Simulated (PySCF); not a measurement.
## Electronic structure of C5H7NO2Si (SMILES C/C=C(/C#N)O[SiH2]C=O) in real space

```yaml
atoms:
  - { symbol: C, position_ang: [-2.0285, -1.2311, -0.8320] }
  - { symbol: C, position_ang: [-1.9267, 0.1954, -0.4283] }
  - { symbol: C, position_ang: [-0.7979, 0.7797, -0.0019] }
  - { symbol: C, position_ang: [-0.8046, 2.1492, 0.3634] }
  - { symbol: N, position_ang: [-0.8051, 3.2569, 0.6595] }
  - { symbol: O, position_ang: [0.3754, 0.1008, 0.0943] }
  - { symbol: Si, position_ang: [1.8441, 0.5417, 0.6466] }
  - { symbol: C, position_ang: [2.7760, -1.0999, 0.3404] }
  - { symbol: O, position_ang: [3.9497, -1.2366, 0.5656] }
  - { symbol: H, position_ang: [-2.3670, -1.3027, -1.8654] }
  - { symbol: H, position_ang: [-2.7636, -1.7426, -0.2108] }
  - { symbol: H, position_ang: [-1.0679, -1.7291, -0.7347] }
  - { symbol: H, position_ang: [-2.8233, 0.7958, -0.4837] }
  - { symbol: H, position_ang: [1.8126, 0.8632, 2.0709] }
  - { symbol: H, position_ang: [2.4206, 1.6313, -0.1351] }
  - { symbol: H, position_ang: [2.1986, -1.9630, -0.0602] }
```

Geometry: GFN2-xTB.

Theory: CAM-B3LYP/def2-SVPD, SCF density, gas phase in PySCF 2.14.0.

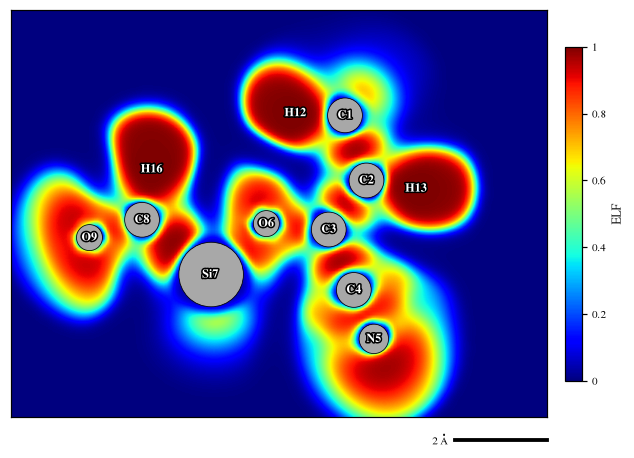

Figure 1. Electron localisation function on the plane of atoms C3, C2 and H13. Grey discs cover the atomic cores.

Interpret the plot.

Answer.
- Atoms in the plane: C, N, O, Si and H.
- C–N (1.15 Å): the ELF peaks at about 0.90 between the atoms (a short, multiple covalent bond).
- C–O (1.20 Å): the ELF peaks at about 0.90 between the atoms: a short, multiple covalent bond.
- C–C (1.34 Å): the ELF peaks at about 0.95 between the atoms; a short, multiple covalent bond.
- Si–O (1.63 Å): the ELF peaks at about 0.90 between the atoms, as expected for a polar covalent bond.
- C–Si (1.91 Å): the ELF peaks at about 1 between the atoms, as expected for localised, covalent bonding.
- The ELF also peaks beside N5, O9 and O6, away from the bonds: lone-pair regions.

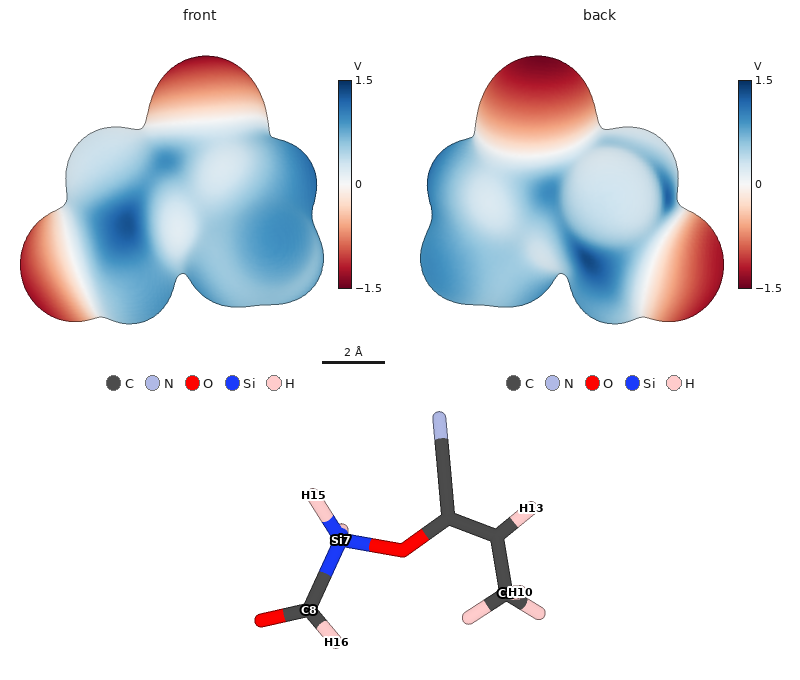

Figure 2. The electrostatic potential painted on the density surface at 0.001 e/bohr³, seen from the front and from behind; red is negative and blue positive. The bare structure is drawn below in the same view.

Which sites attract a positive test charge, and which a negative one?

Answer. A positive charge is drawn to the negative regions and a negative charge to the positive ones. The most negative region (about −1.4 V) lies over N5, the most positive (about +1.3 V) over Si7 and C8. N5 is a likely acceptor of a hydrogen bond.

The TDDFT CAM-B3LYP/def2-SVPD run behind this (16 atoms in its input) took 2.1 min of wall time on one thread of Arm Neoverse V1, with a peak memory of 1.1 GiB. The host was shared, so the time is rough.
